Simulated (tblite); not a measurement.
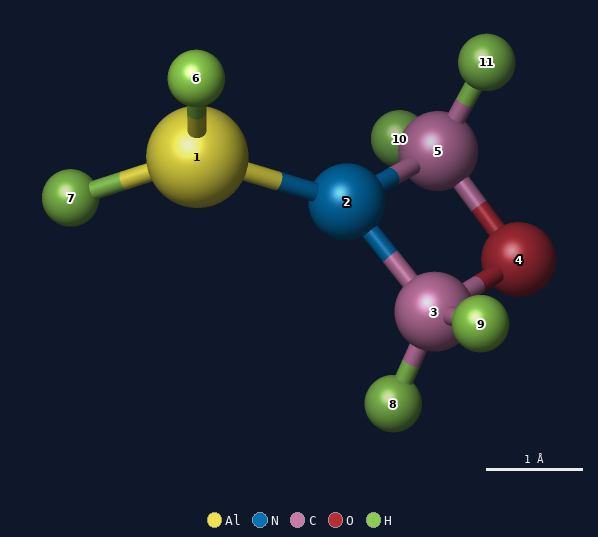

*The structure as given in the input (ball-and-stick view, seen at a tilt; atoms are numbered from 1 in the order of the input). Sticks mark near contacts.*

Bond lengths as drawn: Al–H 1.54 Å, Al–N 1.79 Å, C–H 1.10 Å, C–N 1.47 Å and C–O 1.42 Å.

# Geometry relaxation, with input and output: C₂H₆AlNO

- system: C₂H₆AlNO, SMILES [AlH2][N]1COC1
- method: GFN1-xTB, R-SCC, ddCPCM solvent (tblite 0.8.0)

The geometry comes from this level: GFN2-xTB.

Input file (script.py):
```python
import json
import numpy as np
from ase.io import read
from tblite.ase import TBLite
from ase.units import Hartree
from ase.units import Debye
from ase.optimize import LBFGS

molecule = read("geom.xyz")
start = molecule.get_positions()

molecule.calc = TBLite(
    method="GFN1-xTB",
    charge=0,
    solvation=("ddX", 20.7, "cpcm"),
    verbosity=0,
)
opt = LBFGS(molecule, trajectory="opt.traj", logfile="-")
done = opt.run(fmax=0.02, steps=400)
print("converged:", done, "after", opt.nsteps, "steps")
print(f"Energy: {molecule.get_potential_energy() / Hartree:.6f} Eh")
print(f"Dipole: {np.linalg.norm(molecule.get_dipole_moment()) / Debye:.4f} D")
print("Charges:", np.round(molecule.get_charges(), 4))
print("Final positions (angstrom):")
for a in molecule:
    print(f"{a.symbol:<2} {a.x:12.6f} {a.y:12.6f} {a.z:12.6f}")
print(f"largest displacement {np.linalg.norm(molecule.positions - start, axis=1).max():.4f} angstrom")
json.dump(dict(energy=molecule.get_potential_energy(), forces=molecule.get_forces().tolist(), dipole=molecule.get_dipole_moment().tolist(), charges=molecule.get_charges().tolist(),
               symbols=molecule.get_chemical_symbols(), start=start.tolist(), final=molecule.positions.tolist(), success=bool(done)), open("results.json", "w"))
```

File geom.xyz:
```
11

Al    -1.236870     1.335250    -0.720100
N     -0.089970     0.118830    -0.067660
C     -0.081950    -0.836750     1.046390
O      1.197240    -1.329780     0.694570
C      1.242420    -0.410070    -0.380560
H     -1.182410     2.789490    -0.214150
H     -2.282550     0.916160    -1.769810
H     -0.858750    -1.612110     0.995540
H     -0.091390    -0.377460     2.045030
H      1.323600    -0.909320    -1.355700
H      2.060620     0.315760    -0.273560
```

Hardware: 1 thread of Arm Neoverse V1, 24 GiB of memory available, shared host.

Command:
```bash
python script.py
```

Log:
```
Step     Time          Energy          fmax
LBFGS:    0 20:00:17     -451.805549        0.892318
LBFGS:    1 20:00:17     -451.822058        0.547447
LBFGS:    2 20:00:17     -451.833062        0.196791
LBFGS:    3 20:00:17     -451.835879        0.134794
LBFGS:    4 20:00:17     -451.837492        0.121635
LBFGS:    5 20:00:17     -451.839202        0.094519
LBFGS:    6 20:00:18     -451.840372        0.077816
LBFGS:    7 20:00:18     -451.840780        0.032119
LBFGS:    8 20:00:18     -451.840888        0.033180
LBFGS:    9 20:00:18     -451.840990        0.031859
LBFGS:   10 20:00:18     -451.841202        0.055360
LBFGS:   11 20:00:18     -451.841475        0.065023
LBFGS:   12 20:00:18     -451.841676        0.040264
LBFGS:   13 20:00:18     -451.841736        0.013696
converged: True after 13 steps
Energy: -16.604878 Eh
Dipole: 2.9727 D
Charges: [ 0.5027 -0.51    0.3229 -0.5158  0.3229 -0.1027 -0.1023  0.021   0.0204
  0.0207  0.0202]
Final positions (angstrom):
Al    -1.272575     1.370775    -0.739161
N     -0.091865     0.129029    -0.063654
C     -0.092950    -0.835453     1.053746
O      1.197463    -1.323317     0.695660
C      1.245476    -0.401765    -0.390959
H     -1.147057     2.787305    -0.187839
H     -2.274135     0.873828    -1.777324
H     -0.864156    -1.622533     0.998190
H     -0.099547    -0.383999     2.060737
H      1.325739    -0.913545    -1.365002
H      2.073598     0.319674    -0.284404
largest displacement 0.0539 angstrom
```

Trajectory as extended XYZ (Å, eV, eV/Å), 10 of the 14 frames kept, from step=0 to step=13:
```
11
Properties=species:S:1:pos:R:3:forces:R:3 step=0 energy=-451.80555
Al   -1.2369    1.3353   -0.7201   -0.5723   0.6065  -0.3176
N    -0.0900    0.1188   -0.0677    0.2266  -0.2208   0.1349
C    -0.0819   -0.8367    1.0464   -0.3585  -0.0339   0.2893
O     1.1972   -1.3298    0.6946    0.1699  -0.1794   0.1040
C     1.2424   -0.4101   -0.3806    0.2328   0.1653  -0.3612
H    -1.1824    2.7895   -0.2142    0.0943  -0.1092   0.0427
H    -2.2826    0.9162   -1.7698    0.0946  -0.0916   0.0520
H    -0.8588   -1.6121    0.9955   -0.1026  -0.1513   0.0156
H    -0.0914   -0.3775    2.0450    0.0097   0.0339   0.1728
H     1.3236   -0.9093   -1.3557    0.0470  -0.1028  -0.1472
H     2.0606    0.3158   -0.2736    0.1585   0.0835   0.0146
11
Properties=species:S:1:pos:R:3:forces:R:3 step=1 energy=-451.82206
Al   -1.2450    1.3439   -0.7246   -0.3519   0.3716  -0.1943
N    -0.0867    0.1157   -0.0657   -0.0056   0.0207   0.0067
C    -0.0871   -0.8372    1.0505   -0.0149  -0.0710   0.0944
O     1.1997   -1.3323    0.6961    0.0255  -0.0143   0.0175
C     1.2457   -0.4077   -0.3857    0.1073  -0.0289  -0.0417
H    -1.1811    2.7879   -0.2135    0.0905  -0.0447   0.0599
H    -2.2812    0.9149   -1.7691    0.0483  -0.1019   0.0081
H    -0.8602   -1.6143    0.9958   -0.1204  -0.1532   0.0320
H    -0.0912   -0.3770    2.0475   -0.0098   0.0284   0.1879
H     1.3243   -0.9108   -1.3578    0.0608  -0.0939  -0.1641
H     2.0629    0.3170   -0.2733    0.1701   0.0870  -0.0066
11
Properties=species:S:1:pos:R:3:forces:R:3 step=3 energy=-451.83588
Al   -1.2635    1.3633   -0.7348   -0.0138   0.0090  -0.0057
N    -0.0872    0.1170   -0.0654   -0.0775   0.0910  -0.0367
C    -0.0891   -0.8406    1.0559    0.0421   0.0084  -0.0389
O     1.2012   -1.3333    0.6971   -0.0450   0.0613  -0.0262
C     1.2514   -0.4084   -0.3890   -0.0369  -0.0140   0.0436
H    -1.1757    2.7864   -0.2097    0.0738   0.0754   0.0833
H    -2.2791    0.9086   -1.7693   -0.0389  -0.1080  -0.0706
H    -0.8657   -1.6219    0.9979    0.0182  -0.0176   0.0520
H    -0.0918   -0.3763    2.0569   -0.0152  -0.0609   0.0251
H     1.3279   -0.9154   -1.3656    0.0558  -0.0025   0.0095
H     2.0716    0.3206   -0.2740    0.0375  -0.0421  -0.0355
11
Properties=species:S:1:pos:R:3:forces:R:3 step=4 energy=-451.83749
Al   -1.2673    1.3672   -0.7369    0.0171  -0.0238   0.0115
N    -0.0889    0.1192   -0.0662   -0.0210   0.0300  -0.0064
C    -0.0889   -0.8410    1.0561   -0.0202   0.0409  -0.0314
O     1.2006   -1.3321    0.6967   -0.0290   0.0399  -0.0164
C     1.2517   -0.4087   -0.3889   -0.0479   0.0359  -0.0059
H    -1.1730    2.7879   -0.2069    0.0635   0.0726   0.0736
H    -2.2797    0.9048   -1.7711   -0.0389  -0.0943  -0.0663
H    -0.8662   -1.6237    0.9996    0.0483   0.0144   0.0424
H    -0.0923   -0.3777    2.0592   -0.0110  -0.0689  -0.0172
H     1.3299   -0.9163   -1.3667    0.0399   0.0160   0.0490
H     2.0740    0.3202   -0.2750   -0.0009  -0.0628  -0.0327
11
Properties=species:S:1:pos:R:3:forces:R:3 step=6 energy=-451.84037
Al   -1.2733    1.3730   -0.7400    0.0193  -0.0234   0.0122
N    -0.0926    0.1243   -0.0674    0.0473  -0.0427   0.0295
C    -0.0902   -0.8391    1.0550   -0.0633   0.0415  -0.0004
O     1.1980   -1.3281    0.6953    0.0056  -0.0037   0.0045
C     1.2496   -0.4066   -0.3896   -0.0232   0.0573  -0.0473
H    -1.1644    2.7943   -0.1980    0.0306   0.0038   0.0236
H    -2.2825    0.8928   -1.7777    0.0030  -0.0371  -0.0109
H    -0.8644   -1.6259    1.0046    0.0351   0.0310  -0.0049
H    -0.0937   -0.3839    2.0620   -0.0059  -0.0221  -0.0371
H     1.3354   -0.9169   -1.3658   -0.0140   0.0213   0.0430
H     2.0781    0.3161   -0.2785   -0.0345  -0.0259  -0.0122
11
Properties=species:S:1:pos:R:3:forces:R:3 step=7 energy=-451.84078
Al   -1.2734    1.3729   -0.7399    0.0063  -0.0087   0.0046
N    -0.0927    0.1247   -0.0673    0.0226  -0.0160   0.0162
C    -0.0912   -0.8380    1.0545   -0.0239   0.0146   0.0023
O     1.1974   -1.3272    0.6950    0.0054  -0.0022   0.0043
C     1.2485   -0.4054   -0.3901   -0.0070   0.0219  -0.0179
H    -1.1623    2.7957   -0.1960    0.0234  -0.0193   0.0103
H    -2.2831    0.8900   -1.7791    0.0180  -0.0230   0.0069
H    -0.8632   -1.6255    1.0054    0.0066   0.0144  -0.0169
H    -0.0941   -0.3855    2.0617   -0.0075   0.0032  -0.0139
H     1.3360   -0.9165   -1.3647   -0.0242   0.0102   0.0105
H     2.0780    0.3148   -0.2794   -0.0197   0.0049  -0.0063
11
Properties=species:S:1:pos:R:3:forces:R:3 step=9 energy=-451.84099
Al   -1.2725    1.3718   -0.7394   -0.0019   0.0003  -0.0008
N    -0.0920    0.1245   -0.0667   -0.0135   0.0226  -0.0021
C    -0.0919   -0.8371    1.0541    0.0182  -0.0092  -0.0010
O     1.1974   -1.3269    0.6951   -0.0008   0.0079   0.0004
C     1.2477   -0.4044   -0.3906    0.0022  -0.0125   0.0147
H    -1.1606    2.7949   -0.1951    0.0207  -0.0232   0.0069
H    -2.2822    0.8882   -1.7791    0.0207  -0.0190   0.0108
H    -0.8628   -1.6246    1.0046   -0.0147  -0.0025  -0.0170
H    -0.0946   -0.3856    2.0608   -0.0095   0.0141   0.0089
H     1.3347   -0.9158   -1.3639   -0.0210  -0.0003  -0.0156
H     2.0769    0.3149   -0.2799   -0.0003   0.0219  -0.0053
11
Properties=species:S:1:pos:R:3:forces:R:3 step=10 energy=-451.84120
Al   -1.2720    1.3711   -0.7390   -0.0041   0.0031  -0.0031
N    -0.0916    0.1250   -0.0659   -0.0330   0.0431  -0.0109
C    -0.0924   -0.8365    1.0539    0.0393  -0.0213  -0.0030
O     1.1974   -1.3263    0.6952   -0.0045   0.0152  -0.0019
C     1.2471   -0.4036   -0.3908    0.0058  -0.0292   0.0307
H    -1.1579    2.7931   -0.1937    0.0163  -0.0189   0.0047
H    -2.2805    0.8854   -1.7786    0.0172  -0.0151   0.0094
H    -0.8628   -1.6238    1.0030   -0.0240  -0.0118  -0.0132
H    -0.0956   -0.3851    2.0603   -0.0101   0.0151   0.0205
H     1.3326   -0.9151   -1.3638   -0.0146  -0.0059  -0.0277
H     2.0757    0.3158   -0.2808    0.0116   0.0258  -0.0056
11
Properties=species:S:1:pos:R:3:forces:R:3 step=12 energy=-451.84168
Al   -1.2722    1.3704   -0.7389    0.0000   0.0006  -0.0032
N    -0.0915    0.1281   -0.0640   -0.0236   0.0325  -0.0030
C    -0.0931   -0.8353    1.0537    0.0285  -0.0179  -0.0006
O     1.1974   -1.3239    0.6956   -0.0016   0.0156  -0.0006
C     1.2456   -0.4018   -0.3911    0.0036  -0.0202   0.0203
H    -1.1485    2.7879   -0.1887   -0.0005  -0.0005  -0.0035
H    -2.2749    0.8755   -1.7774    0.0017  -0.0004   0.0014
H    -0.8638   -1.6224    0.9987   -0.0162  -0.0124  -0.0019
H    -0.0989   -0.3840    2.0603   -0.0071  -0.0002   0.0186
H     1.3264   -0.9136   -1.3645   -0.0007  -0.0060  -0.0202
H     2.0734    0.3191   -0.2838    0.0159   0.0089  -0.0074
11
Properties=species:S:1:pos:R:3:forces:R:3 step=13 energy=-451.84174
Al   -1.2726    1.3708   -0.7392    0.0028  -0.0018  -0.0013
N    -0.0919    0.1290   -0.0636   -0.0037   0.0114   0.0066
C    -0.0930   -0.8355    1.0537    0.0069  -0.0062   0.0020
O     1.1975   -1.3233    0.6957    0.0025   0.0085   0.0019
C     1.2455   -0.4018   -0.3910    0.0001  -0.0031   0.0036
H    -1.1471    2.7873   -0.1878   -0.0036   0.0026  -0.0053
H    -2.2741    0.8738   -1.7773   -0.0014   0.0023  -0.0005
H    -0.8642   -1.6225    0.9982   -0.0049  -0.0049  -0.0009
H    -0.0995   -0.3840    2.0607   -0.0053  -0.0069   0.0084
H     1.3257   -0.9135   -1.3650   -0.0011  -0.0013  -0.0067
H     2.0736    0.3197   -0.2844    0.0075  -0.0006  -0.0078
```

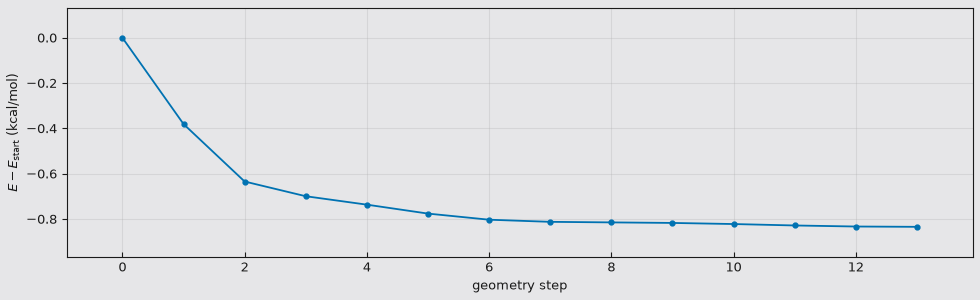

*Progress of the relaxation, step by step (steps are counted from 0).*

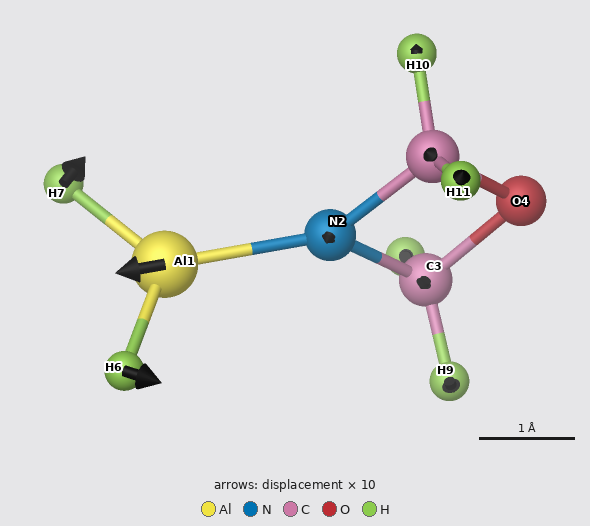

*The starting structure with the displacements as black arrows, magnified 10 times (ball-and-stick view, seen at a tilt). The two geometries are laid on each other by the best rigid fit.*

After 13 geometry steps the energy has fallen by 0.83 kcal/mol. Largest force component: 0.61 eV/Å at the start, 0.011 eV/Å at the end. Al1 moves most after the best rigid fit: 0.054 Å. By element the largest moves are Al 0.054 Å, H 0.044 Å, C 0.013 Å, N 0.011 Å, O 0.006 Å. Among the contacts that change: Al1–N2 1.795 → 1.842 Å, Al1–H6 1.541 → 1.525 Å, C3–O4 1.415 → 1.425 Å, N2–C3 1.468 → 1.476 Å. Among the angles that change: H6–Al1–H7 120.3° → 127.0°, N2–Al1–H6 119.9° → 116.2°, N2–Al1–H7 119.8° → 116.8°. (Atoms are counted from 1 in the order of the input.)

Results in brief:

- outcome: converged
- total energy: −16.604878 hartree
- largest force: 0.014 eV/Å
- dipole moment: 2.97 D
- wall time: 1.7 s
- peak memory: 0.11 GiB

Remarks:

Settings chosen away from the usual ones: fmax.
